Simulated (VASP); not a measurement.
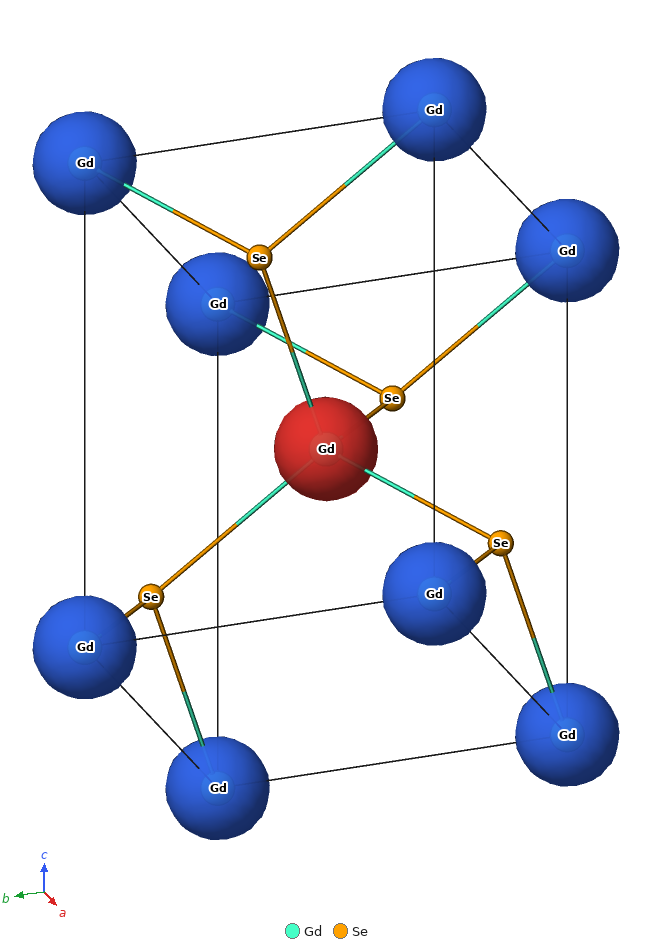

GdSe. Isosurfaces of the spin density (up minus down) at +2 (blue) and −2 e/Å³ (red), seen at an oblique angle. Sticks mark near contacts.

Space group F-43m; a generated structure, not necessarily the stable one; built by placing these elements on a known structure type; spin-polarised.

These are results of VASP Kohn-Sham DFT of a periodic cell, PBEsol, DFT+U, VASP PAW PBE potentials, recommended (VASP), not measurements.

Core electrons are frozen (PAW), and the valence fields are smoothed inside the atomic spheres.

**Where is the spin, and how is it ordered?**

The spin density sits on Gd: +6.8 μB and −6.8 μB in one cell of 4 atoms: antiferromagnetic in this solution, which needn't be the ground state, with some nearest magnetic neighbours parallel and some opposed. The cell of the calculation (4 atoms) carries 0.0 μB of net spin moment.

The PBEsol+U single point behind this (4 atoms in its input) needed 4.5 min (wall time) on one MPI rank of Intel Xeon 6975P-C (Granite Rapids). Launch command: `mpirun -np 1 vasp_std > vasp.out`. The host was shared with other jobs.
